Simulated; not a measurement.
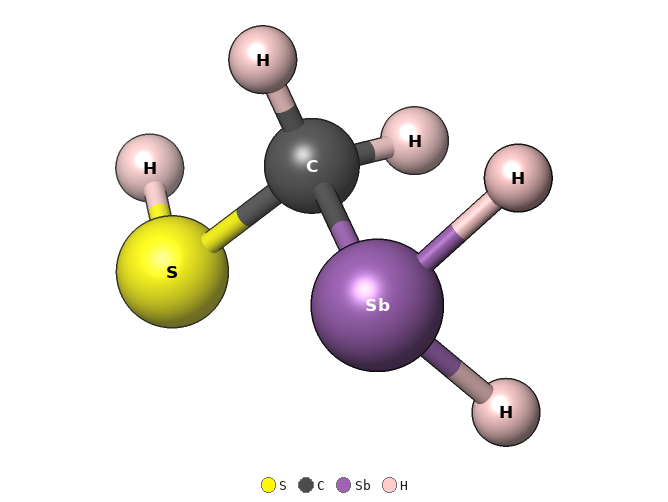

Starting geometry of the run.

The calculation was set up as follows.

```yaml
crystal:
  periodic: [false, false, false]
  atoms:
    - {symbol: S, position_ang: [-1.883842, 0.341960, -0.056003]}
    - {symbol: C, position_ang: [-0.090968, 0.479160, -0.135384]}
    - {symbol: Sb, position_ang: [0.764195, -0.992840, 1.225486]}
    - {symbol: H, position_ang: [-2.189759, 1.302867, -0.945316]}
    - {symbol: H, position_ang: [0.245553, 1.457778, 0.207460]}
    - {symbol: H, position_ang: [0.283555, 0.284867, -1.138265]}
    - {symbol: H, position_ang: [2.353194, -0.659091, 0.683910]}
    - {symbol: H, position_ang: [0.610272, -2.271700, 0.102211]}
basis:
  gaussian: {orbitals: def2-SVP}
hamiltonian: {xc: {name: revPBE}}
md: {timestep: 0.5 fs, n_steps: 20, ensemble: nvt_nose_hoover, temperature: 700, initial_velocities: maxwell_boltzmann, seed: 266}
```

Command:

```sh
dft run in.yaml --threads 2 --pin off --events-out ev --progress --plain --max-ram 4352MiB
```

What the program printed (its end):

```
mean field -18485.12482292 eV, -679.3158075749 hartree, gradient 1.3e-5 eV, S^2 0.000000; 1 other end points of the search recorded, 0 dependent functions left out
the calculation of the forces begins
reference -18485.12486601 eV, -679.3158091581 hartree; 25, 25 occupied and 58, 58 virtual orbitals, 969 factors
md step    20: t =    10.00 fs  T =   370.9 K  F+E_penalty+E_count = -18485.12482292 eV  E_kin = 0.287692 eV  conserved = -18484.83780210 eV  (27 SCF iters)
Total energy: -18485.12486601 eV, -679.3158091581 hartree
Atom 0 at    -1.914597     0.374597    -0.060279 Å, force    -0.252779    -0.926991     0.298050 eV/Å
Atom 1 at    -0.081089     0.361083    -0.105672 Å, force    -1.182234     0.625454    -0.985312 eV/Å
Atom 2 at     0.767224    -0.989629     1.221549 Å, force     1.098344    -2.031816     1.303045 eV/Å
Atom 3 at    -2.067312     1.390170    -0.916195 Å, force    -0.101876     0.533667    -0.446441 eV/Å
Atom 4 at     0.153748     1.348145     0.237190 Å, force     0.878457     1.128281     0.164741 eV/Å
Atom 5 at     0.343043     0.133387    -1.082954 Å, force     0.005081     0.218008    -0.670231 eV/Å
Atom 6 at     2.441865    -0.487496     0.934493 Å, force    -0.401315     0.000183    -0.089319 eV/Å
Atom 7 at     0.926085    -2.288384    -0.004989 Å, force    -0.043676     0.453214     0.425468 eV/Å
Dipole moment:     0.161268     0.257127    -0.147371 e Å
```

Self-consistency was reached.

Run time: the calculation behind this (8 atoms in its input) needed 27 s on 2 threads of Arm Neoverse V1. The host was shared, so the time is rough. The program was a development build.
